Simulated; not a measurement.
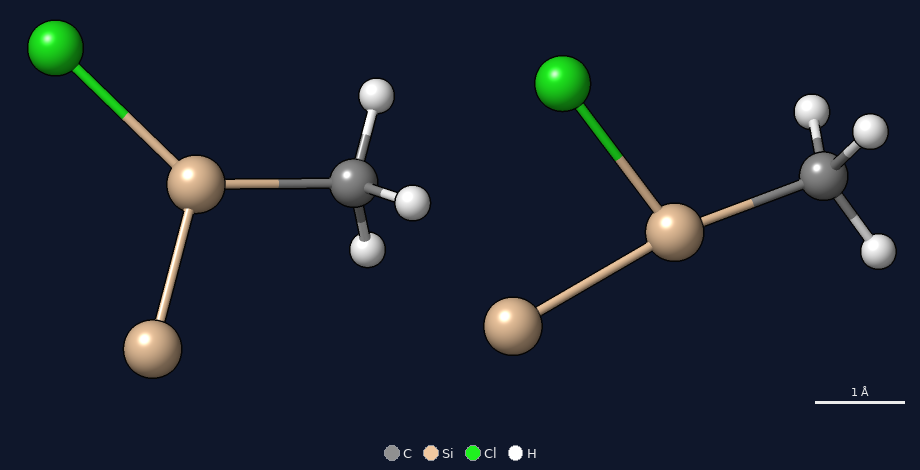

Two geometries of CH3ClSi2, drawn at one scale. One is the start of a relaxation, the other its converged end. A ball-and-stick model, seen from a free direction.

The calculation used an electronic-structure code, RKS PBE-D4/def2-SVP. Set-up: force threshold 0.03 eV/Å; at most 250 steps.

Which of the two is the end point?

The right one is the relaxed one. Over 20 accepted moves (22 points after the start) the energy falls by 17.1 kcal/mol. The largest force component goes from 2.6 to 0.019 eV/Å. The line search rejected the trial steps at points 9, 21 of the run, counted from 0. The largest move after the best rigid fit is that of a Si atom, 1.18 Å. Largest moves by element: Si 1.18 Å, Cl 0.88 Å, H 0.81 Å, C 0.15 Å. Some distances before and after: Cl–Si 3.644 → 2.791 Å, Si–Si 2.064 → 2.186 Å, C–Si 1.864 → 1.884 Å, C–H 1.092 → 1.109 Å. Bond angles that change, for instance: C–Si–Si 110.1° → 170.6°, Si–Si–Cl 117.2° → 79.3°, C–Si–Cl 132.8° → 110.2°. The run took 25 s on 2 threads of AMD EPYC 7B13, with other jobs on the host.
